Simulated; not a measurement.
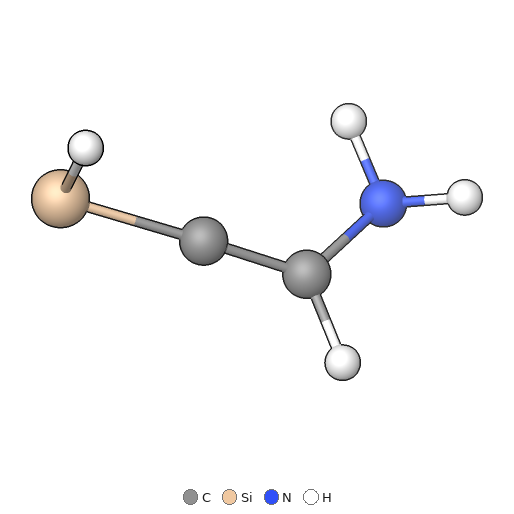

Every bond is drawn as one stick, whatever its order.

The species has charge −1 and is a spin singlet. The computed structure is the end point of a PBE0-D4/def2-TZVPD optimisation. No frequency run is at hand to confirm it as a minimum.

What does the picture show?

The species is C2H4NSi(-). The point group is C1. Coordination, clear cases only: 1 C trigonal planar; 1 Si bent; 1 N trigonal pyramidal.

The PBE0-D4/def2-TZVPD run behind this (8 atoms in its input) needed 16 s of wall time on 2 threads of AMD EPYC 9B45. The host was shared with other jobs. The program was a development build.
